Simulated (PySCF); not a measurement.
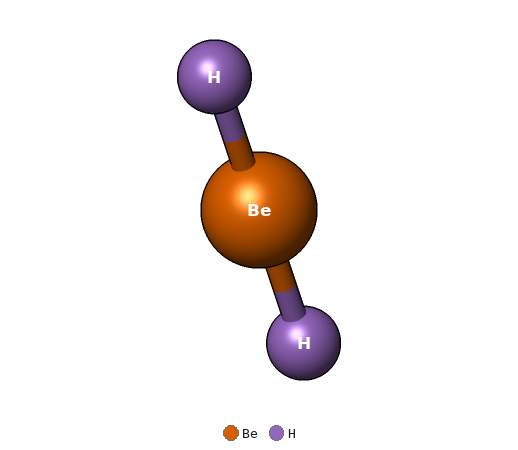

The picture shows a molecular structure as a ball-and-stick model. Every bond is drawn as one stick, whatever its order.

The geometry was computed by an optimisation with B3LYP/def2-TZVP.

Count the atoms of each element.

BeH₂, 3 atoms: 1 beryllium and 2 hydrogen.

How many bonds of each kind are drawn?

2 Be–H. Sticks follow a distance rule.

Which point group does it belong to?

D∞h.

More results for the same structure follow; atom numbers are the same in all pictures, views and colours differ.

Shape

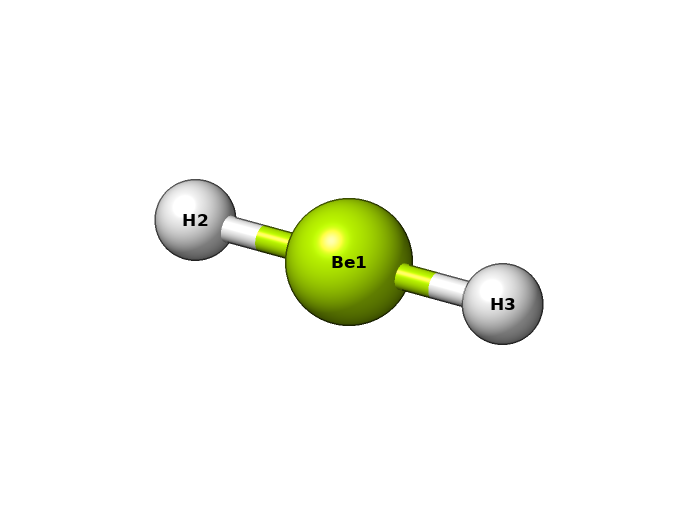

Give the bond lengths.

```json
{"bond": "Be1–H2", "length (Å)": "1.330"}
{"bond": "Be1–H3", "length (Å)": "1.330"}
```

Vibrations

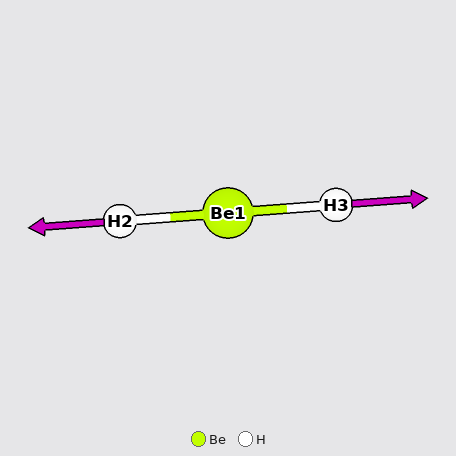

The arrows show one normal mode. Harmonic vibrations computed with RKS-based B3LYP, Be def2-TZVP, H def2-TZVP; non-relativistic; density fitting (PySCF 2.14.0) at a stationary point of the same level.

What kind of motion is it?

Mostly in-phase stretching of 2 Be–H bonds.

Estimate its harmonic wavenumber.

2023 cm⁻¹, symmetry σg+ in D∞h, infrared intensity 0.0 km/mol; it is mode 3 of 4 counted from the lowest.

Electronic properties

Method: RKS-based B3LYP, Be def2-TZVP, H def2-TZVP; non-relativistic; density fitting (PySCF 2.14.0).

Estimate the ideal-gas entropy at 298 K (rigid rotor, harmonic).

175.1 J/(mol K).

Estimate the mean static polarisability.

18.5 bohr³.

Estimate the HOMO–LUMO gap.

7.66 eV.

Estimate the HOMO energy (Kohn–Sham orbital).

−8.65 eV.

Charges

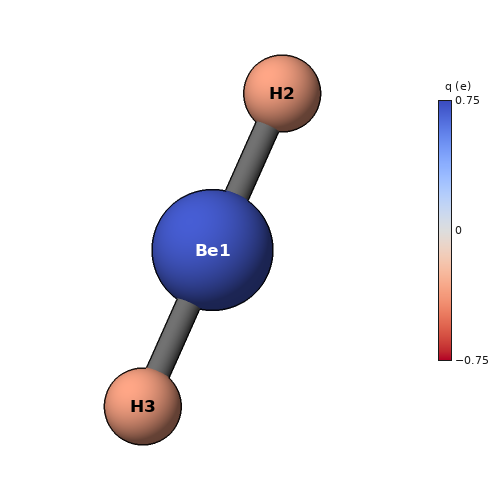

Atoms are coloured by their atomic polar tensor charges. Method: RKS-based B3LYP, Be def2-TZVP, H def2-TZVP; non-relativistic; density fitting (PySCF 2.14.0).

List the atomic polar tensor charges.

```
atom  value (e)
 Be1       0.70
  H2      −0.35
  H3      −0.35
```

The PySCF run behind this (3 atoms in its input) needed 2.1 s (wall time) on 2 threads of Arm Neoverse V1. The host was shared with other jobs.
